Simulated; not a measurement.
# Stanene bilayer from above and from the side

Stanene bilayer; a = 4.466 Å in the plane. The picture shows the structure after relaxing cell and atoms with PBEsol with D3(BJ) dispersion.

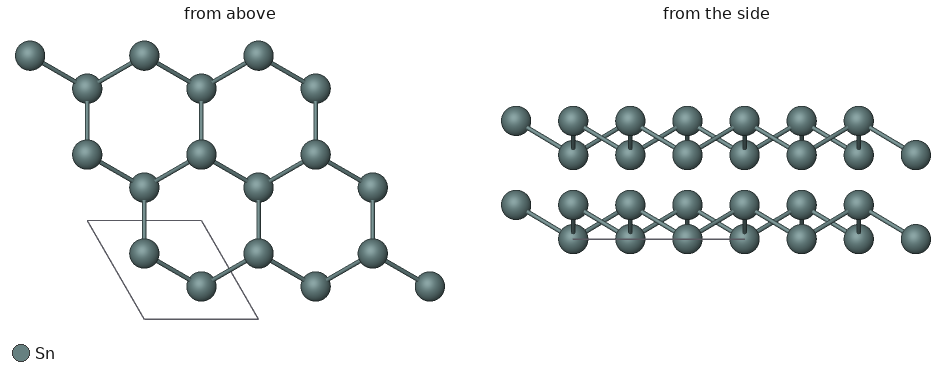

Two layers lie on one another. The gap between them, from the highest nuclei of one to the lowest of the next, measures 1.95 Å, and no bonds cross it. The closest atoms on its two sides are 3.23 Å apart. Around each Sn lie three Sn, 2.90 Å away.

The run (cell relaxation, PBEsol-D3(BJ), Sn, 4 atoms, k-mesh 12×12×1, cutoff 420 eV) took 86 s on 4 threads of Arm Neoverse V1, shared host.
